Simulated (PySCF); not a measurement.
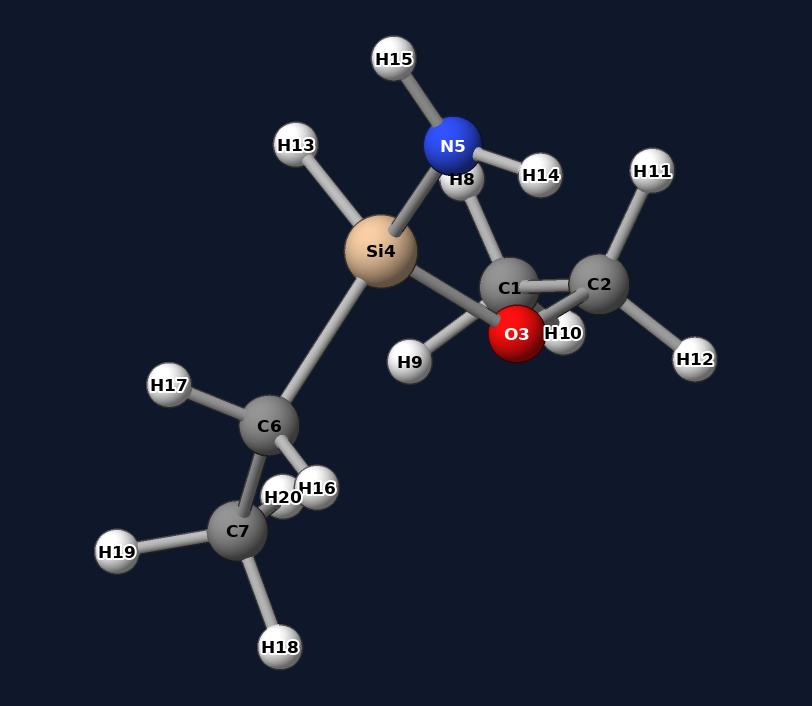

The questions are on isotropic NMR shieldings of the C atoms. Geometry: a frame of a GFN2-xTB molecular-dynamics simulation, not a minimum. Method: GIAO PBE0/pcSseg-1 NMR shielding, non-relativistic, gas phase (PySCF 2.14.0).

### Which C atom is the most shielded (lowest chemical shift)?

C6 (178.4 ppm).

### Which C atom is the least shielded (highest chemical shift)?

C2 (124.1 ppm).

### How wide is the range of C shifts?

54.3 ppm.

Give the isotropic NMR shieldings of the C atoms atom by atom.

| atom | σ (ppm) |
| --- | --- |
| C1 | 164.9 |
| C2 | 124.1 |
| C6 | 178.4 |
| C7 | 177.4 |

The PBE0/pcSseg-1 NMR shielding run behind this (20 atoms in its input) took 98 s on one thread (processor not recorded).
